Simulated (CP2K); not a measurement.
# Inner-shell spectrum of 3-methylthiophene

Wanted: line positions and strengths at the S L₂,₃ edge of 3-methylthiophene.

Method: linear-response TDDFT with core-valence separation, all-electron GAPW, in CP2K 2026.2.

## Step 1: The starting structure

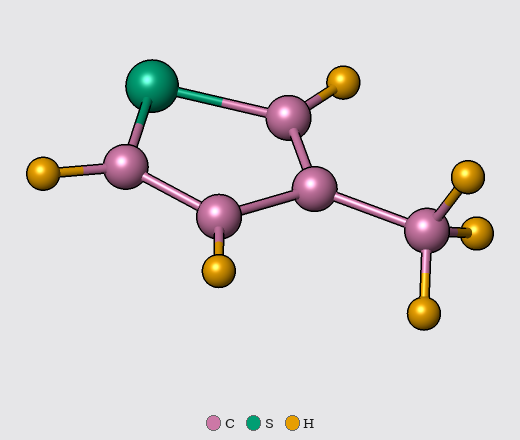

The starting structure, seen from a free direction (carbon pink, sulfur teal, hydrogen orange).

Bond lengths: C1–C2 1.491 Å, C2–C3 1.433 Å, C3–C4 1.377 Å, C4–S5 1.708 Å, C2–C6 1.382 Å, S5–C6 1.710 Å, C1–H7 1.095 Å, C1–H8 1.095 Å, C1–H9 1.095 Å, C3–H10 1.084 Å, C4–H11 1.081 Å, C6–H12 1.082 Å. Angles: C1–C2–C3 124.5°, C1–C2–C6 124.8°, C3–C2–C6 110.7°, C2–C1–H7 111.1°, C2–C1–H8 110.1°, C2–C1–H9 110.9°, H7–C1–H8 108.4°, H7–C1–H9 107.8°, H8–C1–H9 108.4°, C2–C3–C4 112.7°, C2–C3–H10 124.4°, C4–C3–H10 122.9°, C3–C4–S5 112.0°, C3–C4–H11 127.8°.

## Step 2: Relaxing the start structure

The start structure is a rough guess, built from the bonding pattern.

Input file run.inp:

```
&GLOBAL
  PROJECT mol
  RUN_TYPE GEO_OPT
  PRINT_LEVEL LOW
  PREFERRED_DIAG_LIBRARY SCALAPACK
&END GLOBAL
&MOTION
  &GEO_OPT
    OPTIMIZER BFGS
    MAX_ITER 60
    MAX_FORCE 6.0E-4
    MAX_DR 6.0E-3
    RMS_DR 3.0E-3
  &END GEO_OPT
&END MOTION
&FORCE_EVAL
  &DFT
    BASIS_SET_FILE_NAME BASIS_MOLOPT_UZH
    POTENTIAL_FILE_NAME POTENTIAL_UZH
    CHARGE 0
    &MGRID
      CUTOFF 320
      REL_CUTOFF 40
    &END MGRID
    &SCF
      EPS_SCF 1.0E-6
      MAX_SCF 60
    &END SCF
    &XC
      &XC_FUNCTIONAL PBE
      &END XC_FUNCTIONAL
    &END XC
  &END DFT
  &SUBSYS
    &CELL
      ABC 13 13 13
      PERIODIC XYZ
    &END CELL
    &TOPOLOGY
      &CENTER_COORDINATES
      &END CENTER_COORDINATES
    &END TOPOLOGY
    &COORD
      C    -1.734600   -0.164200    0.081800
      C    -0.270200    0.101700   -0.003500
      C     0.745400   -0.901900    0.120000
      C     2.017400   -0.388100   -0.002000
      S     2.003200    1.299200   -0.268700
      C     0.294200    1.344600   -0.222000
      H    -2.274700    0.717000    0.443400
      H    -2.127400   -0.429400   -0.904900
      H    -1.941600   -0.990300    0.769800
      H     0.549900   -1.953900    0.291400
      H     2.955700   -0.922600    0.051900
      H    -0.217400    2.288000   -0.357300
    &END COORD
    &KIND C
      BASIS_SET TZV2P-MOLOPT-PBE-GTH-q4
      POTENTIAL GTH-PBE-q4
    &END KIND
    &KIND S
      BASIS_SET TZV2P-MOLOPT-PBE-GTH-q6
      POTENTIAL GTH-PBE-q6
    &END KIND
    &KIND H
      BASIS_SET TZV2P-MOLOPT-PBE-GTH-q1
      POTENTIAL GTH-PBE-q1
    &END KIND
  &END SUBSYS
&END FORCE_EVAL
```

Command:

```
$ OMP_NUM_THREADS=2 cp2k.psmp -i run.inp -o run.out
```

Numbers of over 12 decimals in the logs are rounded to 6 here.

What it wrote:

```text
 [... set-up and first SCF ...]
    17 DIIS/Diag.  0.45E-06    1.3     0.00000045       -42.2026095391 -4.23E-12
  *** SCF run converged in    17 steps ***
  Electronic density on regular grids:        -32.0000000000       -0.0000000000
  Core density on regular grids:               31.9999999973       -0.0000000027
  Total charge density on r-space grids:       -0.0000000027
  Total charge density g-space grids:          -0.0000000027
  Overlap energy of the core charge distribution:               2.81667e-06
[...]
Total charge density on r-space grids:       -0.0000000028
  Total charge density g-space grids:          -0.0000000028
  Overlap energy of the core charge distribution:               2.62042e-06
  Self energy of the core charge distribution:                -99.269338
  Core Hamiltonian energy:                                     29.179030
  Hartree energy:                                              40.971350
  Exchange-correlation energy:                                -13.084535
  Total energy:                                               -42.203490
 ENERGY| Total FORCE_EVAL ( QS ) energy [hartree]            -42.203490
```

Wall time 9.6 min (2 threads of Arm Neoverse V2, shared host); peak memory 1.2 GiB; 15 min of CPU time.

The optimisation converged. Bond lengths (Å): C1–C2 1.503, C2–C3 1.430, C2–C6 1.379, C3–C4 1.375, C4–S5 1.718, S5–C6 1.720, C–H 1.086 to 1.100.

## Step 3: S L₂,₃ edge, PBEh(45%), aug-cc-pVDZ

One atom of each bonding pattern is excited: S5 (bonded to 2 C).

Input file run.inp:

```
&GLOBAL
  PROJECT mol
  RUN_TYPE ENERGY
  PRINT_LEVEL LOW
  PREFERRED_DIAG_LIBRARY SCALAPACK
&END GLOBAL
&FORCE_EVAL
  &DFT
    BASIS_SET_FILE_NAME EMSL_BASIS_SETS
    POTENTIAL_FILE_NAME POTENTIAL
    AUTO_BASIS RI_XAS MEDIUM
    CHARGE 0
    &MGRID
      CUTOFF 300
      REL_CUTOFF 50
      NGRIDS 5
    &END MGRID
    &QS
      METHOD GAPW
    &END QS
    &POISSON
      PERIODIC NONE
      PSOLVER WAVELET
    &END POISSON
    &SCF
      SCF_GUESS ATOMIC
      EPS_SCF 1.0E-07
      MAX_SCF 60
    &END SCF
    &RELATIVISTIC
      METHOD ZORA
      ZORA_TYPE MP
      TRANSFORMATION ATOM
    &END RELATIVISTIC
    &XC
      &XC_FUNCTIONAL
        &HYB_GGA_XC_PBEH
          _BETA 0.45
        &END HYB_GGA_XC_PBEH
      &END XC_FUNCTIONAL
      &HF
        FRACTION 0.45
        &MEMORY
          MAX_MEMORY 4800
        &END MEMORY
      &END HF
    &END XC
    &XAS_TDP
      &DONOR_STATES
        DEFINE_EXCITED BY_INDEX
        ATOM_LIST 5
        STATE_TYPES 2p
        N_SEARCH 10
        LOCALIZE
      &END DONOR_STATES
      TAMM_DANCOFF T
      N_EXCITED 16
      EXCITATIONS RCS_SINGLET
      EXCITATIONS RCS_TRIPLET
      SOC
      GRID S 150 200
      &KERNEL
        RI_REGION 3
        &XC_FUNCTIONAL
          &HYB_GGA_XC_PBEH
            _BETA 0.45
          &END HYB_GGA_XC_PBEH
        &END XC_FUNCTIONAL
        &EXACT_EXCHANGE
          FRACTION 0.45
        &END EXACT_EXCHANGE
      &END KERNEL
    &END XAS_TDP
    &LOCALIZE
    &END LOCALIZE
  &END DFT
  &SUBSYS
    &CELL
      ABC 14 14 14
      PERIODIC NONE
    &END CELL
    &TOPOLOGY
      &CENTER_COORDINATES
      &END CENTER_COORDINATES
    &END TOPOLOGY
    &COORD
      C    -1.729387   -0.220928    0.070105
      C    -0.262761    0.101917   -0.000817
      C     0.777531   -0.877836    0.058592
      C     2.038086   -0.335079   -0.027960
      S     1.974177    1.374771   -0.182114
      C     0.255099    1.373900   -0.130771
      H    -2.342195    0.683314   -0.029536
      H    -2.022299   -0.916794   -0.729516
      H    -1.987123   -0.699479    1.026325
      H     0.595076   -1.946646    0.159582
      H     2.995361   -0.846878   -0.012763
      H    -0.291564    2.309738   -0.201127
    &END COORD
    &KIND C
      BASIS_SET aug-cc-pVDZ
      POTENTIAL ALL
    &END KIND
    &KIND S
      BASIS_SET aug-cc-pVDZ
      POTENTIAL ALL
    &END KIND
    &KIND H
      BASIS_SET aug-cc-pVDZ
      POTENTIAL ALL
    &END KIND
  &END SUBSYS
&END FORCE_EVAL
```

What it wrote:

```text
[banner, memory and clock lines left out]
 [... set-up lines ...]
 [... banner ...]
 TOTAL NUMBERS AND MAXIMUM NUMBERS
  Total number of            - Atomic kinds:                                   3
                             - Atoms:                                         12
                             - Shell sets:                                    78
                             - Shells:                                        86
                             - Primitive Cartesian functions:                151
                             - Cartesian basis functions:                    208
                             - Spherical basis functions:                    196
  Maximum angular momentum of the orbital basis functions:                     2
 SCF PARAMETERS         Density guess:                                    ATOMIC
                        max_scf:                                              60
                        max_scf_history:                                       0
                        max_diis:                                              4
                        eps_scf:                                        1.00E-07
                        eps_scf_history:                                0.00E+00
                        eps_diis:                                       1.00E-01
                        eps_eigval:                                     1.00E-05
                        level_shift [a.u.]:                             0.000000
                        Mixing method:                           DIRECT_P_MIXING
                        No outer SCF
 Extrapolation method: initial_guess
 Number of electrons:                                                         52
 Number of occupied orbitals:                                                 26
 Number of molecular orbitals:                                                26
 Number of orbital functions:                                                196
 Number of independent orbital functions:                                    196
 SCF WAVEFUNCTION OPTIMIZATION
  Step     Update method      Time    Convergence         Total energy    Change
     1 P_Mix/Diag. 0.40E+00   17.9     2.43311353      -595.5043382361 -5.96E+02
     2 P_Mix/Diag. 0.40E+00    3.8     1.12132536      -594.5449153142  9.59E-01
     3 P_Mix/Diag. 0.40E+00    4.0     0.57329596      -594.1095918734  4.35E-01
     4 P_Mix/Diag. 0.40E+00    3.7     0.35553929      -593.9009051840  2.09E-01
     5 P_Mix/Diag. 0.40E+00    3.7     0.21752609      -593.7951562383  1.06E-01
     6 P_Mix/Diag. 0.40E+00    3.9     0.13164463      -593.7389187451  5.62E-02
     7 P_Mix/Diag. 0.40E+00    3.8     0.07936613      -593.7078574119  3.11E-02
     8 DIIS/Diag.  0.16E-02    3.8     0.06788757      -593.6902224833  1.76E-02
     9 DIIS/Diag.  0.19E-03    3.7     0.00012630      -593.6652934755  2.49E-02
    10 DIIS/Diag.  0.15E-03    3.9     0.00137515      -593.6652935423 -6.68E-08
    11 DIIS/Diag.  0.85E-04    3.7     0.00043758      -593.6652936725 -1.30E-07
    12 DIIS/Diag.  0.14E-04    3.7     0.00004682      -593.6652936895 -1.70E-08
    13 DIIS/Diag.  0.53E-05    3.7     0.00000759      -593.6652936899 -3.45E-10
    14 DIIS/Diag.  0.31E-05    3.8     0.00000430      -593.6652936899 -5.35E-11
    15 DIIS/Diag.  0.14E-05    3.7     0.00000249      -593.6652936899 -9.44E-12
    16 DIIS/Diag.  0.21E-06    3.7     0.00000041      -593.6652936899 -2.50E-12
    17 DIIS/Diag.  0.17E-06    3.7     0.00000032      -593.6652936899 -2.27E-13
    18 DIIS/Diag.  0.24E-07    3.6     0.00000002      -593.6652936899  1.14E-13
  *** SCF run converged in    18 steps ***
  Electronic density on regular grids:        -35.7343569575       16.2656430425
  Core density on regular grids:               52.0000000000       -0.0000000000
  Hard and soft densities (Lebedev):         -250.4524339211     -234.1867914937
  Total Rho_soft + Rho1_hard - Rho1_soft      -51.9999993849
  Total charge density (r-space):               0.0000006151
  Total Rho_soft + Rho0_soft (g-space):         0.0000007272
  Overlap energy of the core charge distribution:               9.44243e-06
  Self energy of the core charge distribution:               -325.970069
  Core Hamiltonian energy:                                   -263.806085
  Hartree energy:                                             108.536426
  Exchange-correlation energy:                                 -9.639977
  Hartree-Fock Exchange energy:                               -23.876779
  GAPW| Exc from hard and soft atomic rho1:                   -21.215606
  GAPW| local Eh = 1 center integrals:                        -57.693214
  Total energy:                                              -593.665294
  !===========================================================================!
  !                              XAS TDP                                      !
  !    Starting TDDFPT driven X-rays absorption spectroscopy calculations     !
  !===========================================================================!
  # Create and initialize the XAS_TDP environment
 LOCALIZE| The spread relative to a set of orbitals is computed
 LOCALIZE| Orbitals to be localized: Those with index between          1 and       10
 LOCALIZE| Spread defined by the Berry phase operator
 LOCALIZE| Optimal unitary transformation generated by Jacobi algorithm
  XAS_TDP| Reference calculation: Restricted Closed-Shell Kohn-Sham
  XAS_TDP| Tamm-Dancoff Approximation (TDA): On
  XAS_TDP| Transition Dipole Representation: VELOCITY
  XAS_TDP| EPS_PGF_XAS: 1.0E-05 (= EPS_PGF_ORB)
  XAS_TDP| EPS_FILTER: 1.0E-10
  XAS_TDP| Radial Grid(s) Info: Kind,  na,  nr
                                   S, 150, 200
  XAS_TDP| RI Region's Radius:  3.00 Ang
  XAS_TDP| XC Kernel Functional(s) used for the kernel:
 [... set-up lines ...]
  XAS_TDP| Exact Exchange Kernel: Yes
  EXACT_EXCHANGE| Scale: 0.450
  EXACT_EXCHANGE| Potential : Coulomb
  EXACT_EXCHANGE| EPS_SCREENING: 1.0E-08
  XAS_TDP| Overlap matrix occupation:  1.00
  # Localizing core orbitals for better identification
    Spread Functional     sum_in -w_i ln(|z_in|^2)    sum_in w_i(1-|z_in|^2)
                          sum_in w_i(1-|z_in|^2)/n
    Initial Spread (Berry) :                 1.5561412838        1.5529568855
                                             0.1552956885
    Localization by iterative Jacobi rotation
    Localization  for spin   1 converged in   5298 iterations
    Spread Functional     sum_in -w_i ln(|z_in|^2)    sum_in w_i(1-|z_in|^2)
                          sum_in w_i(1-|z_in|^2)/n
    Total Spread (Berry) :                   1.3001705627        1.2982191853
                                             0.1298219185
  # Diagonalize localized MOs wrt the KS matrix in the subspace of each excited
    atom for better donor state identification.
  # Assign the relevant subset of the   10  lowest energy MOs to excited atoms
                    Associated    Associated        Distance to   MO spread (Ang^2)
  Spin  MO index    atom index     atom kind    MO center (Ang)   -w_i ln(|z_ij|^2)
     1         1             5             S          5.066E-06           3.563E-03
     1         7             5             S          1.938E-03           7.639E-02
     1         8             5             S          8.588E-05           6.825E-02
     1         9             5             S          1.845E-03           6.819E-02
     1        10             5             S          3.904E-05           6.809E-02
  # Integrating the xc kernel on the atomic grids ...
      Excited atom, natoms in RI_REGION:
                 5                    7
  # Computing the RI 3-center Coulomb integrals ...
  # Computing the RI 3-center Exchange integrals for batch    1(/   1) of 1 atoms of kind: S
  # Start of calculations for donor state of type 2p for atom   5 of kind S
    The following localized MO(s) have been associated with the donor state(s)
    based on the overlap with the components of a minimal STO basis:
                                             Spin   MO index     overlap(sum)
                                                1          8          1.49271
                                                1          9          1.45323
                                                1         10          1.11360
    The next best overlap for spin 1 is 0.01345 for MO with index    7
    Mulliken population analysis retricted to the associated MO(s) yields:
                                                  Spin  MO index     charge
                                                     1         8      1.003
                                                     1         9      1.002
                                                     1        10      1.000
    Calculations done:
    First singlet XAS excitation energy (eV):                164.831824
    First triplet XAS excitation energy (eV):                164.556376
    First SOC XAS excitation energy (eV):                    164.249881
  !===========================================================================!
  !     End of TDDFPT driven X-rays absorption spectroscopy calculations      !
  !===========================================================================!
 ENERGY| Total FORCE_EVAL ( QS ) energy [hartree]           -593.665294
```

It took 93 s on 2 threads; peak memory 2.3 GiB; 2.5 min of CPU time.

196 basis functions. The leading line of an atom is its first one with 35 % of the strongest within 2.5 eV of its lowest line over the strength cut. The first lines with a strength over 0.0003, states within 0.01 eV together:

```
              atom  energy (eV)  states  strength, one atom
S5 (bonded to 2 C)       164.41       2              0.0005
                         164.55       1              0.0020
                         164.87       1              0.0020
                         165.62       2              0.0016
                         165.97       1              0.0042
                         166.36       1              0.0009
                         166.44       1              0.0039
```

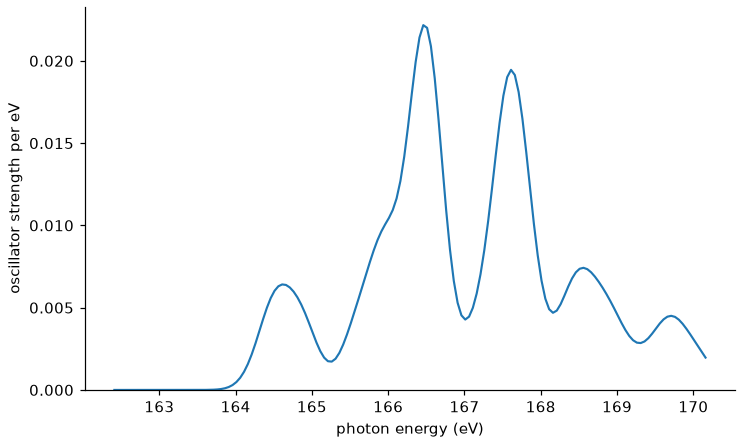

The S L₂,₃ spectrum of all atoms, Gaussian full width 0.5 eV.

## Step 4: GW2X correction, S L₂,₃ edge

Changed: GW2X switched on. The orbitals of the earlier run with this functional and basis are copied in, so most of the SCF is skipped.

run.inp, as its differences from that of step 3:

```diff
@@ -25,3 +25,3 @@
     &SCF
-      SCF_GUESS ATOMIC
+      SCF_GUESS RESTART
       EPS_SCF 1.0E-07
@@ -72,2 +72,4 @@
       &END KERNEL
+      &GW2X
+      &END GW2X
     &END XAS_TDP
```

What it wrote:

```text
 [... SCF ...]
 Total energy:                                              -593.665294
 [...]
  # Start of calculations for donor state of type 2p for atom   5 of kind S
    The following localized MO(s) have been associated with the donor state(s)
    based on the overlap with the components of a minimal STO basis:
                                             Spin   MO index     overlap(sum)
                                                1          8          1.49271
                                                1          9          1.45323
                                                1         10          1.11360
    The next best overlap for spin 1 is 0.01345 for MO with index    7
    Mulliken population analysis retricted to the associated MO(s) yields:
                                                  Spin  MO index     charge
                                                     1         8      1.003
                                                     1         9      1.002
                                                     1        10      1.000
    - GW2X correction for donor MO with spin  1 and MO index    8:
                             iteration                convergence (eV)
                                     1                        9.128031
                                     2                        1.142035
                                     3                        0.007831
      Final GW2X shift for this donor MO (eV):   2.946773
    - GW2X correction for donor MO with spin  1 and MO index    9:
                             iteration                convergence (eV)
                                     1                        9.136095
[...]
Final GW2X shift for this donor MO (eV):   3.006888
    - GW2X correction for donor MO with spin  1 and MO index   10:
                             iteration                convergence (eV)
[...]
2                        1.159927
                                     3                        0.008117
      Final GW2X shift for this donor MO (eV):   3.001033
    Calculations done:
    First singlet XAS excitation energy (eV):                167.838645
    First triplet XAS excitation energy (eV):                167.541461
    First SOC XAS excitation energy (eV):                    167.240676
    Ionization potentials for XPS (GW2X + SOC):              172.119430
                                                             171.066057
                                                             170.973439
  !===========================================================================!
  !     End of TDDFPT driven X-rays absorption spectroscopy calculations      !
  !===========================================================================!
 ENERGY| Total FORCE_EVAL ( QS ) energy [hartree]           -591.992442
```

The job ended after 32 s (2 threads; peak memory 2.4 GiB; 53 s of CPU time).

The closing ENERGY line (-591.992 Ha) differs from the SCF total energy (-593.665 Ha); it is printed after the GW2X step and isn't used here.

The lowest line over the strength cut lies at 167.39 eV, against 164.41 eV (PBEh(45%), aug-cc-pVDZ).

Core ionisation energies at this level: S5 170.97/171.07/172.12 eV; the 2p½ level lies 1.10 eV above the 2p3/2 pair.

[end of part 1 of 2]

[Banner, clock and machine lines of the logs are left out without a mark of their own.]

[Logs are printed without paths, hosts, clocks, repeated set-up lines and the standing remarks that a program may print on its own settings, such as how far it seeks lower states.]

[Hosts, paths, dates, database ids (printed as entryN), source tags and the programs' standing remarks are cut or masked in the printed files.]
